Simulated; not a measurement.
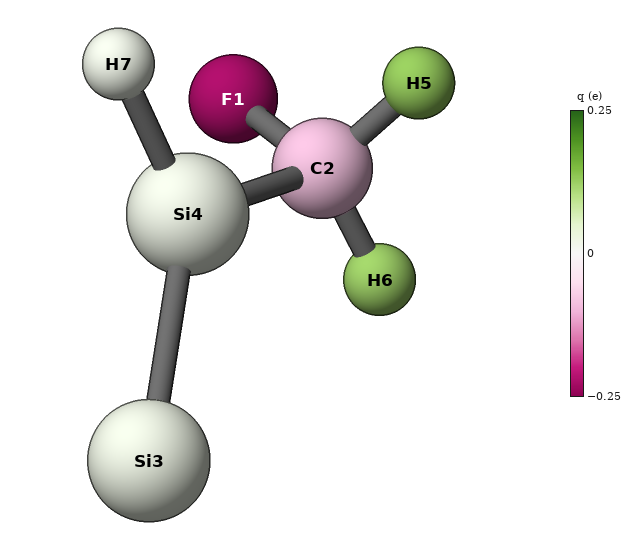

Atoms are coloured by their Mulliken charges. Computed geometry: PBE0-D4/def2-TZVP optimisation. No frequency run is at hand to confirm it as a minimum. Level of theory: RKS PBE0-D4/def2-TZVP.

### Which atom carries the highest charge (most positive or least negative)?

H5 (0.13 e).

### And the lowest?

F1 (−0.22 e).

List the Mulliken charges.

```tsv
atom	value (e)
F1	−0.22
C2	−0.08
Si3	0.02
Si4	0.02
H5	0.13
H6	0.12
H7	0.02
```

Mulliken values depend strongly on the basis set and can even reverse the polarity of a bond.

The PBE0-D4/def2-TZVP run behind this (7 atoms in its input) needed 44 s of wall time on 2 threads of Arm Neoverse V1. The host was shared, so the time is rough. The program was a development build.
